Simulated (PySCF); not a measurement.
# GaH2Cl (SMILES [H][Ga]([H])[Cl]): CISD/STO-6G

Aim: the energy change on altering one bond length of GaH2Cl at CISD/STO-6G, from 2 runs. 

The calculation is run with PySCF 2.14.0.

**1. The system as given**

The species is GaH2Cl (4 atoms), meant as a singlet with charge 0. SMILES: `[H][Ga]([H])[Cl]`. Geometry: a GFN2-xTB relaxation, a rough one for these elements and not checked as a minimum.

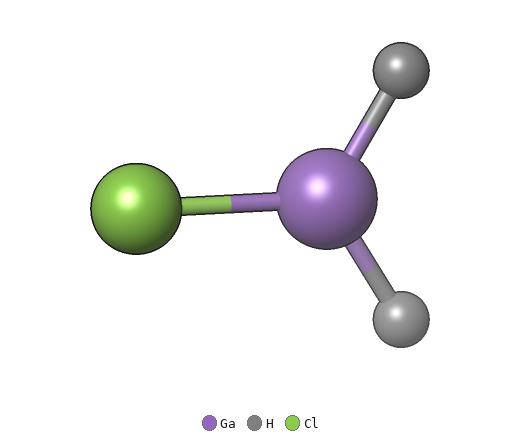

The structure, seen from a chosen angle (gallium purple, hydrogen grey, chlorine green).

**2. The energy at CISD/STO-6G**

job.py

```python
from pyscf import gto, scf, ci

mol = gto.Mole()
mol.atom = '''
Ga     0.109358     0.182680    -0.001172
H      3.065192     0.195001     0.022866
H     -1.276056     2.793639    -0.037020
Cl    -1.898494    -3.171319     0.015326
'''
mol.max_memory = 1860
mol.verbose = 3
mol.charge = 0
mol.basis = 'sto-6g'
mol.unit = 'bohr'
mol.spin = 0
mol.build()

calc0 = scf.RHF(mol)
calc0.conv_tol = 1e-10
calc0.kernel()
if not calc0.converged:
    calc0 = calc0.newton().run(calc0.mo_coeff, calc0.mo_occ)

cisd = ci.CISD(calc0, frozen=14)
cisd.kernel()
e_tot = cisd.e_tot
print(f'total energy: {e_tot:.8f} hartree')
```

Started as:

```bash
OMP_NUM_THREADS=1 python job.py
```

Standard output:

```text
converged SCF energy = -2371.84809970076
E(RCISD) = -2371.915747774256  E_corr = -0.0676480734950911
total energy: -2371.91574777 hartree
```

Wall time 1.2 s (1 thread of Arm Neoverse V2, shared host); peak memory 0.1 GiB.

**3. The distorted shape**

mol.xyz

```xyz
4
ClGaH2
Ga    -1.193452     0.091454    -0.010796
H      1.622030     0.103190     0.012100
H     -1.926582     1.473114    -0.029766
Cl    -2.255962    -1.683406    -0.002066
```

calc.py

```python
from pyscf import gto, ci

system = gto.M(
    atom='mol.xyz',
    charge=0,
    spin=0,
    max_memory=1860,
    verbose=4,
    basis='sto-6g',
)

mf = system.RHF()
mf.conv_tol = 1e-10
mf.kernel()
if not mf.converged:
    mf = mf.newton().run(mf.mo_coeff, mf.mo_occ)

cisd = ci.CISD(mf, frozen=14)
cisd.kernel()
e_final = cisd.e_tot
print('Final energy', e_final)
```

Started as:

```bash
OMP_NUM_THREADS=1 python calc.py
```

Standard output:

```text
PySCF version 2.14.0

[INPUT] num. atoms = 4
[INPUT] num. electrons = 50
[INPUT] charge = 0
[INPUT] spin (= nelec alpha-beta = 2S) = 0
[INPUT] symmetry False subgroup None
[INPUT] Mole.unit = angstrom
[INPUT] Symbol           X                Y                Z      unit          X                Y                Z       unit  Magmom
[INPUT]  1 Ga    -1.193452000000   0.091454000000  -0.010796000000 AA   -2.255297422814   0.172823012996  -0.020401483241 Bohr   0.0
[INPUT]  2 H      1.622030000000   0.103190000000   0.012100000000 AA    3.065192465828   0.195000838794   0.022865686107 Bohr   0.0
[INPUT]  3 H     -1.926582000000   1.473114000000  -0.029766000000 AA   -3.640712336517   2.783782010263  -0.056249587824 Bohr   0.0
[INPUT]  4 Cl    -2.255962000000  -1.683406000000  -0.002066000000 AA   -4.263150327426  -3.181176296450  -0.003904174173 Bohr   0.0

nuclear repulsion = 156.207694902701
number of shells = 15
number of NR pGTOs = 174
number of NR cGTOs = 29
basis = sto-6g
ecp = {}

******** <class 'pyscf.scf.hf.RHF'> ********
method = RHF
initial guess = minao
damping factor = 0
level_shift factor = 0
DIIS = <class 'pyscf.scf.diis.CDIIS'>
diis_start_cycle = 1
diis_space = 8
diis_damp = 0
SCF conv_tol = 1e-10
SCF conv_tol_grad = None
SCF max_cycles = 50
direct_scf = True
direct_scf_tol = 1e-13
Set gradient conv threshold to 1e-05
Initial guess from minao.
init E= -2369.29507876145
  HOMO = -0.384637131247145  LUMO = -0.215956495375571  gap/eV = 4.59003
cycle= 1 E= -2371.47553005578  delta_E= -2.18  |g|= 0.418  |ddm|= 2.17
  HOMO = -0.0361536510417536  LUMO = 0.0622124997336383  gap/eV = 2.67668
cycle= 2 E= -2371.58592465452  delta_E= -0.11  |g|= 0.233  |ddm|= 1.84
  HOMO = -0.206950622806241  LUMO = 0.100336421726817  gap/eV = 8.36171
cycle= 3 E= -2371.62332556808  delta_E= -0.0374  |g|= 0.0406  |ddm|= 0.604
  HOMO = -0.220362583360877  LUMO = 0.122468408594587  gap/eV = 9.32891
cycle= 4 E= -2371.62516303598  delta_E= -0.00184  |g|= 0.0171  |ddm|= 0.153
  HOMO = -0.227425080307803  LUMO = 0.115539379069848  gap/eV = 9.33254
cycle= 5 E= -2371.62564214989  delta_E= -0.000479  |g|= 0.00919  |ddm|= 0.0818
  HOMO = -0.226839532481978  LUMO = 0.115713841490119  gap/eV = 9.32135
cycle= 6 E= -2371.62583673349  delta_E= -0.000195  |g|= 0.00541  |ddm|= 0.0526
  HOMO = -0.22833694118861  LUMO = 0.114465449641582  gap/eV = 9.32813
cycle= 7 E= -2371.62594029221  delta_E= -0.000104  |g|= 0.00176  |ddm|= 0.0619
  HOMO = -0.228874567971291  LUMO = 0.114388148457271  gap/eV = 9.34065
cycle= 8 E= -2371.62594897229  delta_E= -8.68e-06  |g|= 0.000769  |ddm|= 0.014
  HOMO = -0.228659512605951  LUMO = 0.114371853384151  gap/eV = 9.33436
cycle= 9 E= -2371.62595110923  delta_E= -2.14e-06  |g|= 0.000322  |ddm|= 0.0112
  HOMO = -0.228739467658905  LUMO = 0.114398457148781  gap/eV = 9.33726
cycle= 10 E= -2371.6259513025  delta_E= -1.93e-07  |g|= 0.000192  |ddm|= 0.00268
  HOMO = -0.228723544442835  LUMO = 0.114399024830814  gap/eV = 9.33684
cycle= 11 E= -2371.62595142747  delta_E= -1.25e-07  |g|= 8.12e-05  |ddm|= 0.00195
  HOMO = -0.228722501167022  LUMO = 0.114394267087786  gap/eV = 9.33668
cycle= 12 E= -2371.62595145003  delta_E= -2.26e-08  |g|= 3.55e-05  |ddm|= 0.000793
  HOMO = -0.228722807916671  LUMO = 0.114394154706615  gap/eV = 9.33669
cycle= 13 E= -2371.62595145463  delta_E= -4.6e-09  |g|= 1.54e-05  |ddm|= 0.000376
  HOMO = -0.22872628017382  LUMO = 0.114391886937679  gap/eV = 9.33672
cycle= 14 E= -2371.62595145525  delta_E= -6.24e-10  |g|= 4.21e-06  |ddm|= 0.000144
  HOMO = -0.228725379802176  LUMO = 0.114392704891817  gap/eV = 9.33672
cycle= 15 E= -2371.62595145529  delta_E= -4.09e-11  |g|= 2.27e-06  |ddm|= 3.03e-05
  HOMO = -0.228725843988231  LUMO = 0.114392333810934  gap/eV = 9.33672
Extra cycle  E= -2371.6259514553  delta_E= -9.09e-12  |g|= 1.49e-06  |ddm|= 7.43e-06
converged SCF energy = -2371.6259514553

******** <class 'pyscf.ci.cisd.RCISD'> ********
CISD nocc = 11, nmo = 15
frozen orbitals 14
max_cycle = 50
direct = 0
conv_tol = 1e-09
max_cycle = 50
max_space = 12
lindep = 0
nroots = 1
Init t2, MP2 energy = -0.0899051001442
RCISD converged
E(RCISD) = -2371.77647942436  E_corr = -0.1505279690587281
Final energy -2371.7764794243603
```

Run time: 1.4 s. Hardware: 1 thread of Arm Neoverse V2, shared host; peak memory 0.12 GiB.

**4. Outcome**

At CISD/STO-6G, 14 core orbitals frozen:

| quantity | value |
| --- | --- |
| first shape: total energy | -2371.91575 Eh |
| first shape: dipole moment (Hartree–Fock density) | 2.10 D |
| first shape: HOMO energy (Hartree–Fock orbitals) | -8.56 eV |
| first shape: LUMO energy (Hartree–Fock orbitals) | 4.02 eV |
| first shape: HOMO–LUMO gap (Hartree–Fock orbitals) | 12.58 eV |
| first shape: correlation energy (14 core orbitals frozen) | -67.6 mEh |
| distorted shape: total energy | -2371.77648 Eh |
| distorted shape: dipole moment (Hartree–Fock density) | 1.83 D |
| distorted shape: HOMO energy (Hartree–Fock orbitals) | -6.22 eV |
| distorted shape: LUMO energy (Hartree–Fock orbitals) | 3.11 eV |
| distorted shape: HOMO–LUMO gap (Hartree–Fock orbitals) | 9.34 eV |
| distorted shape: correlation energy (14 core orbitals frozen) | -150.5 mEh |
| energy change with the Ga1–H2 bond stretched from 1.564 to 2.816 Å | 3.790 eV |

With the Ga1–H2 bond stretched from 1.564 to 2.816 Å the energy rises by 3.79 eV (87 kcal/mol). The first shape isn't relaxed at this level, so the change isn't measured from a minimum. The minimal basis adds a large error of its own. Mulliken charges (distorted shape) of the mean-field density run from -0.36 on Cl4 to +0.56 on Ga1.
